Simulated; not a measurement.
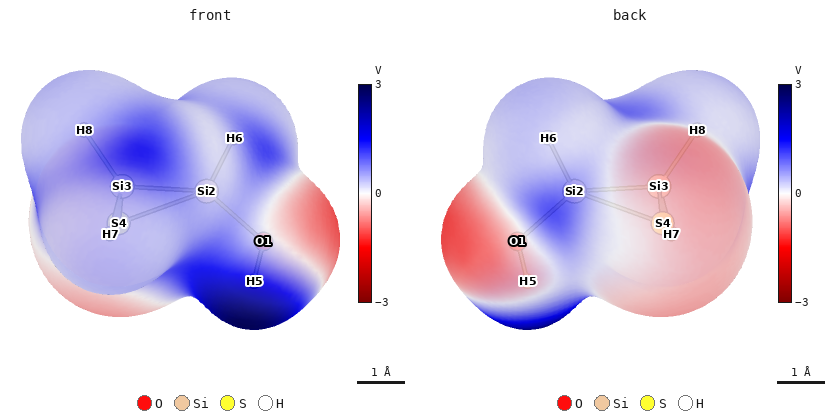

Figure 1: H4OSSi2 (SMILES O[SiH]1[SiH2]S1). The molecular electrostatic potential painted on the density surface at 0.002 e/bohr³, seen from the front and from behind; the colour scale runs from red (negative) to blue (positive).

Geometry: PBE0-D4/def2-TZVP.

All numbers below come from RKS PBE0-D4/def2-TZVPP.

The calculation's input:

```
crystal:
  periodic: [false, false, false]
  atoms:
    - {symbol: O, position_ang: [-0.244048, 2.047091, -0.532755]}
    - {symbol: Si, position_ang: [-0.396915, 0.718360, 0.412484]}
    - {symbol: Si, position_ang: [0.648613, -1.243997, 0.097200]}
    - {symbol: S, position_ang: [-1.457315, -0.966258, -0.358406]}
    - {symbol: H, position_ang: [-0.028731, 1.907826, -1.457266]}
    - {symbol: H, position_ang: [-0.842248, 1.223481, 1.724486]}
    - {symbol: H, position_ang: [1.487533, -1.500901, -1.100007]}
    - {symbol: H, position_ang: [0.925311, -2.242702, 1.158464]}
basis:
  gaussian: {orbitals: def2-TZVPP}
hamiltonian: {xc: pbe0, dispersion: d4}
output: {orbitals: {seedname: orbitals}}
```

Launched as:

```sh
dft run in.yaml --threads 2 --pin off --events-out ev --progress --plain --max-ram 4352MiB
```

Where is the surface potential most negative and most positive?

The most negative region (about −1.1 V) lies over O1, the most positive (about +2.9 V) over H5. O1 is a likely acceptor of a hydrogen bond.

Cost: the PBE0-D4/def2-TZVPP single point behind this (8 atoms in its input) needed 4.3 s (wall time) on 2 threads of Arm Neoverse V2. The host was shared, so the time is rough. The program was a development build.
